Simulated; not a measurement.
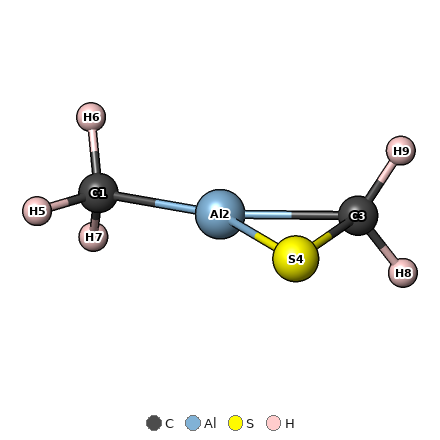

The system is C₂H₅AlS (SMILES [CH3][Al]1[CH2][S]1) with the probe Cl-; the picture shows it without the atoms that are moved over the map. The probe is moved over the plane through the molecule's long axis and the normal of its main plane. Coordinates scanned: (1) x of the probe's Cl atom; (2) z of the probe's Cl atom. Nothing is relaxed (molecule and probe rigid). The grid has 15 × 9 points. At 35 points there is no value (left out of the scan, as a rule where atoms come close). Energies: eV, counted from the lowest grid point. Energies and slopes of some neighbouring points disagree (a jump in structure or state, or too coarse a mesh). These are results of an electronic-structure code, RKS PBE0-D4/def2-SVPD, not measurements.

Range: x of the probe's Cl atom from −6.09 to 6.09 Å; z of the probe's Cl atom from −3.48 to 3.48 Å.

Q: What landscape does the calculation give?

A: The lowest grid point is at x of the probe's Cl atom = 0.87 Å, z of the probe's Cl atom = −2.61 Å [nearest 1 Al at 2.65 Å and 1 H at 2.60 Å]. The highest grid point, x of the probe's Cl atom = 1.74 Å, z of the probe's Cl atom = 1.74 Å [nearest 1 H at 1.40 Å], lies 7.88 eV above the lowest.

```tsv
z of the probe's Cl atom ↓, x of the probe's Cl atom →	−6.09	−5.22	−4.35	−3.48	−2.61	−1.74	−0.87	0.00	0.87	1.74	2.61	3.48	4.35	5.22	6.09
3.48	1.49	1.48	1.46	1.41	1.34	1.22	0.99	0.70	0.57	0.65	0.78	0.86	0.95	1.06	1.14
2.61	1.50	1.49	1.45	1.42	1.56	1.82	1.26	0.22	0.00	0.82	1.50	1.14	0.88	0.97	1.09
1.74	1.51	1.49	1.46	1.76	–	–	–	4.35	3.58	7.88	–	6.51	1.50	0.94	1.04
0.87	1.52	1.50	1.52	–	–	–	–	–	–	–	–	–	3.54	1.04	1.02
0.00	1.52	1.50	1.57	–	–	–	–	–	–	–	–	–	4.89	1.13	1.01
−0.87	1.52	1.50	1.52	–	–	–	–	–	–	–	–	–	3.54	1.04	1.02
−1.74	1.51	1.49	1.46	1.76	–	–	–	4.35	3.58	7.85	–	6.48	1.50	0.94	1.04
−2.61	1.50	1.49	1.45	1.42	1.56	1.82	1.26	0.22	0.00	0.81	1.50	1.14	0.88	0.97	1.09
−3.48	1.49	1.48	1.46	1.41	1.34	1.22	0.99	0.70	0.57	0.65	0.78	0.86	0.95	1.06	1.14
```

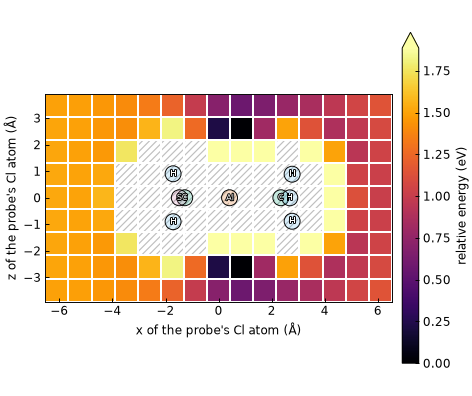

Drawn: one coloured cell a grid point, labelled circles for the molecule's atoms, projected on the plane, one colour for all values above the top of the scale, hatched blanks where no value was computed.

Time for the 100 points that were run: 19 min on 1 thread of Arm Neoverse V2, with other jobs on the host.
